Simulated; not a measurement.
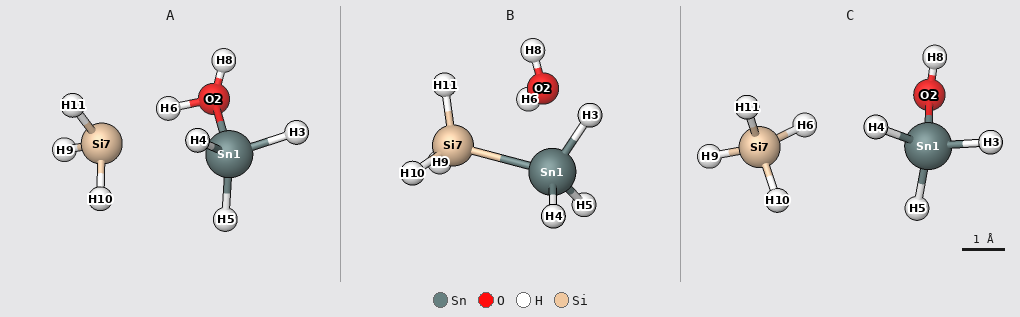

Three geometries of SnSiH₈O: a saddle point and the two minima that it joins, in shuffled order. A ball-and-stick model, seen from a free direction. Sticks join atoms that are closer than about 1.2 times the sum of their covalent radii (a little more with hydrogen).

Stationary points at PBE0-D4/def2-TZVP, single-point energies with CCSD(T)/CBS, wB97M-V, B2PLYP, CCSD(T), BHLYP-D4, wB97X-V (def2-TZVPP where no basis is named). The energies are electronic, without zero-point or thermal terms, and both ends are the minima reached downhill from the saddle, with any fragments still in contact. CCSD(T)/CBS stands for a frozen-core estimate: MP2 correlation extrapolated from def2-TZVPP and def2-QZVPP, CCSD(T) minus MP2 from the smaller set. Elements past krypton carry the basis set's effective core potentials.

### Which frame is the transition state, what reaction does it lead through, and what barrier is to be expected?

Frame A is the saddle point. Counted by bonded pieces, C holds SiH₄ + SnH₄O and B holds H₂O + SiSnH₆. From C over the saddle to B, bonds form: Sn1–Si7 (4.14 → 3.18 → 2.56 Å), O2–H6 (3.11 → 1.14 → 0.96 Å). Bonds break: Sn1–O2 (1.97 → 2.14 → 3.20 Å), H6–Si7 (1.49 → 1.96 → 3.48 Å). The saddle has one imaginary mode, 891i cm⁻¹. With CCSD(T)/CBS the barrier is 40.5 kcal/mol from C and 45.7 kcal/mol from B, and B lies 5.2 kcal/mol below C.

```
      level  barrier from C (kcal/mol)  barrier from B (kcal/mol)  B less C (kcal/mol)
CCSD(T)/CBS                       40.5                       45.7                 −5.2
    wB97M-V                       39.2                       45.1                 −5.9
     B2PLYP                       41.1                       45.1                 −4.0
    CCSD(T)                       41.3                       46.6                 −5.3
   BHLYP-D4                       43.6                       48.8                 −5.2
    wB97X-V                       41.3                       46.1                 −4.8
```

Against CCSD(T)/CBS, B2PLYP comes closest on the barrier from C (+0.6 kcal/mol) and BHLYP-D4 misses most (+3.1 kcal/mol).

Limits of the set-up: the start holds two separate molecules, 3.1 Å apart at their closest, whose relative position is a soft coordinate.

Run times: 18 of the runs behind this (inputs of 11 atoms) needed 2.2 s to 2.1 min of wall time each (median 6.5 s), on 4 threads of AMD EPYC 7R43. Among them: BHLYP-D4/def2-TZVPP (3 runs), 2.2 to 2.6 s each; wB97X-V/def2-TZVPP (3 runs), 6 to 6.5 s each; wB97M-V/def2-TZVPP (3 runs), 6.5 to 7 s each; PBE0-D4/def2-TZVP vibrational analysis (3 runs), 1.8 to 2.1 min each; CCSD(T)/def2-TZVPP (3 runs), 2 min each. Launch command: `dft run in.yaml --threads 4 --pin off --events-out ev --progress --plain --max-ram 9574MiB`. Each time covers all that its run computed. The hosts were shared, so the times are rough. The program was a development build.
